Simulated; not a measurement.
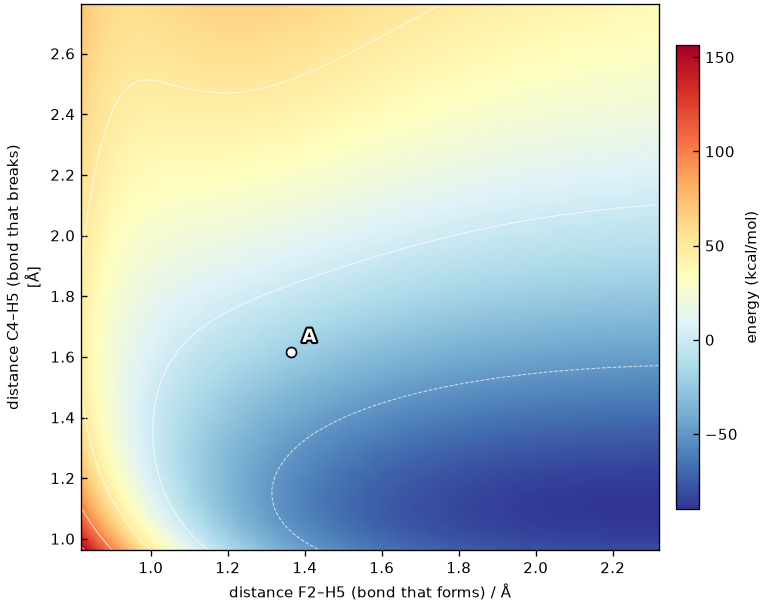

The reacting system CH3BF2O. 
- First axis: distance F2–H5 (bond that forms). Second axis: distance C4–H5 (bond that breaks).
- Relaxed at each point: all other coordinates.
- The grid has 10 × 10 points.
- Points are written as (first, second).
- Energies: kcal/mol, counted from a guessed transition structure relaxed with its forming and breaking bonds held.
- The reference is spin-restricted, so regions where a bond is pulled apart into radicals lie too high.
- Computed with RKS r2SCAN0-D4/def2-SVP.

In the figure: a smooth colour map with a few white contour lines, the point A. Between grid points the surface is interpolated.

Question: Which way does the force act at A, and how strong is it?

Answer: A, at (1.363 Å, 1.616 Å), is not a stationary point. The computed force is 55 kcal/mol for each Å towards larger values of the first coordinate and 96.7 kcal/mol for each Å towards smaller values of the second coordinate.

The run behind this (8 atoms in its input) took 19 min of wall time on one thread of Intel Xeon 6975P-C (Granite Rapids). Command: `dft run input.yaml --threads 1 --pin off --max-ram 2560MiB --backend cpu --events-out ev --progress --plain --runs-dir out`. The host was shared, and the program was a development build.
